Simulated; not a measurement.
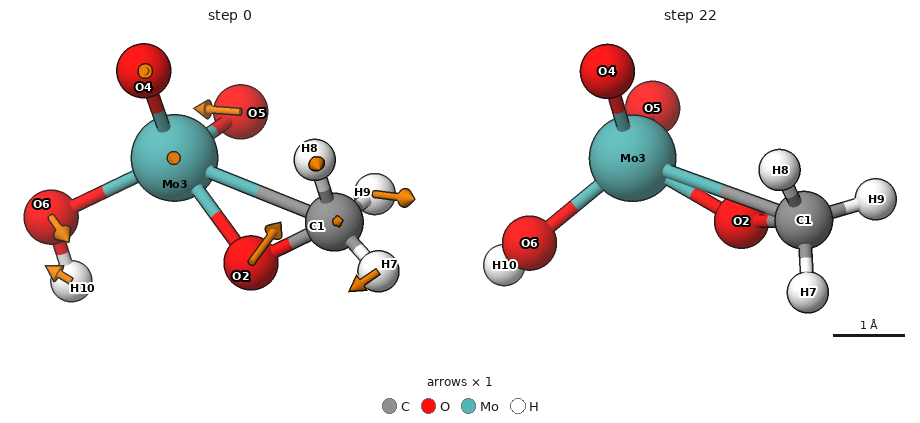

The structure of CH4MoO4 (coarse preliminary run) before (left) and after (right) a relaxation, at one scale. The orange arrows give the displacements, at their true length.

A ball-and-stick model, seen from a free direction.

The start comes from a force field.

Level of theory: RKS PBE-D4/def2-SVP. Settings: force threshold 0.03 eV/Å; at most 200 steps.

Q: Describe what moved and what it gained.

A: The largest moves after the best rigid fit, 0.93 Å, are those of O2 and H9. By element the largest moves are O 0.93 Å, H 0.92 Å, Mo 0.21 Å, C 0.16 Å. Near-neighbour distances that change, for instance: C1–Mo3 2.795 → 3.066 Å, O2–Mo3 2.059 → 1.865 Å, Mo3–O6 2.062 → 1.890 Å, Mo3–O5 1.788 → 1.703 Å. Among the angles between lasting bonds that change: C1–O2–Mo3 106.9° → 138.1°, Mo3–O6–H10 104.0° → 121.8°, H7–C1–H8 113.7° → 108.9°. Among other motions, groups turn about Mo3–O6 by about 70°. Over 18 accepted moves (22 points after the start) the energy falls by 152.4 kJ/mol. The largest force component goes from 3 to 0.019 eV/Å. The line search rejected the trial steps at points 6, 8, 16, 20 of the run, counted from 0. The forces were under the threshold at step 13 (counted from 0), but the run went on from there.

Cost: the run behind this (10 atoms in its input) needed 32 s of wall time on 4 threads of Arm Neoverse V2. The command was `dft run in.yaml --threads 4 --pin off --events-out ev --progress --plain --max-ram 11315MiB`. The host was shared, and the program was a development build.
